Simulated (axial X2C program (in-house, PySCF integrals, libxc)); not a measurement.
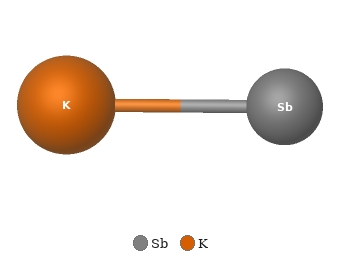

The molecule at the reference distance of 3.307 Å.

## Run report: SbK, relativistic diatomic calculation

System: SbK, single determinant with Ω = 1.
Method: PBE0, two-component X2C with atomic mean-field Coulomb and Gaunt terms, Sb dyall-cv3z, K dyall-cv3z (cores contracted) (axial X2C program (in-house, PySCF integrals, libxc)).

## The input
```
{"zs": [51, 19], "q": 0, "bas": ["dyall-cv3z", "dyall-cv3z"], "levels": ["PBE0", "HF", "r2SCAN0"], "cc": true, "r0": 3.36, "thr": -1.0, "nmax": 90, "npts": 10, "nst": 2, "ntry": 6}
```

The line is the task of a batch: nuclear charges, charge, bases, the levels to run, a first guess of the distance and further settings. This report covers PBE0 with spin-orbit coupling. The log is that of the reference distance 3.307 Å.

The run was one of a batch that the task file lists, launched with:
```bash
python <driver script> task.json out
```

## Log
```
two-component X2C + atomic mean field  PBE0
basis functions 222  fitting functions 1016  grid points 5808
iter        total energy     max residual
   1      -7079.671082674     9.89e-01
   2      -7079.742406810     3.00e-03
   3      -7079.742438276     1.58e-03
   4      -7079.742478243     2.45e-04
   5      -7079.742478858     1.45e-04
   6      -7079.742479233     3.85e-05
   7      -7079.742479327     2.69e-05
   8      -7079.742479364     1.86e-05
   9      -7079.742479369     1.09e-05
converged
one-electron -10033.82027439  Coulomb 3008.16832107  exact exchange -50.54228932  xc functional -154.71611931  nuclear repulsion 155.05676365  atomic mean-field constant -3.88888108
```

## The points of the curve

| R (Å) | E (hartree) | dipole (D; origin at the first atom, positive when the second is positive) | highest filled (eV) | lowest empty (eV) |
| --- | --- | --- | --- | --- |
| 3.109 | −7079.740634 | 8.91 | −3.84 | −1.75 |
| 3.208 | −7079.742104 | 9.15 | −3.82 | −1.71 |
| 3.307 | −7079.742479 | 9.37 | −3.79 | −1.67 |
| 3.423 | −7079.741897 | 9.61 | −3.75 | −1.65 |
| 3.538 | −7079.740495 | 9.83 | −3.71 | −1.63 |

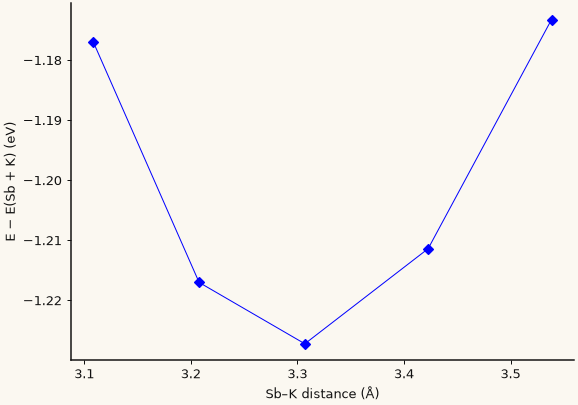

Energy at 5 bond lengths, for one set of occupations held fixed; the line joins the points. A polynomial of degree 3 through 5 points gives rₑ = 3.298 Å, ωₑ = 146.7 cm⁻¹ and Bₑ = 0.05258 cm⁻¹. The minimum lies 1.23 eV below Sb + K, each computed as one determinant at the same level.

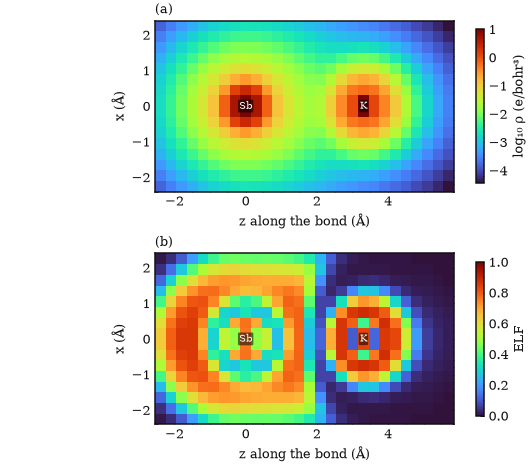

(a) electron density on a logarithmic scale; (b) electron localisation function, in a plane that holds the axis, at 3.31 Å, on points 0.3 Å apart (one half computed, the other mirrored); the structure near the nuclei is finer than these points.

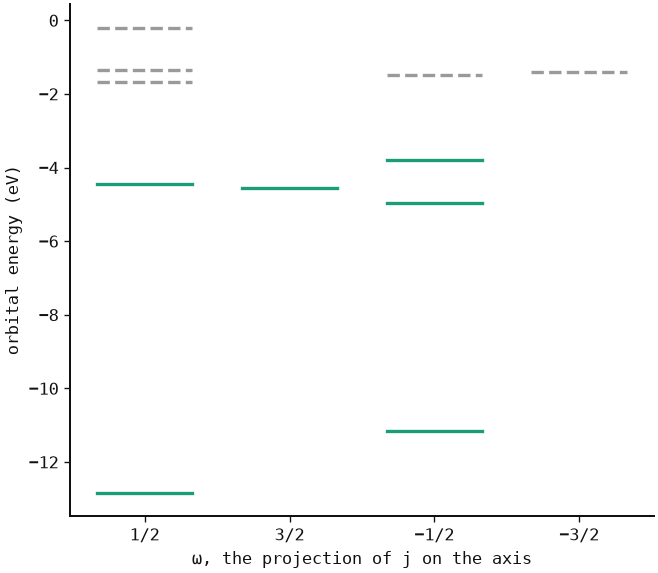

Orbital energies near the frontier at 3.31 Å, filled (solid) and empty (dashed). The highest filled spinor (−1/2; 76 % Sb p, 18 % K s) lies at −3.79 eV, the lowest empty one (1/2; 68 % Sb p, 16 % K s) at −1.67 eV.

## Key numbers

- outcome: converged
- bond length rₑ: 3.298 Å
- ωₑ: 146.7 cm⁻¹
- energy at the minimum: −7079.74249 hartree
- depth below the fragments: 1.23 eV
- hardware: 1 thread of Intel Xeon @ 2.80GHz (Skylake/Cascade Lake), 24 GiB of memory available, shared host
- wall time: 7.4 s
- peak memory: 0.94 GiB

## Remarks

Caveats: 5 of the 10 points asked for were kept.
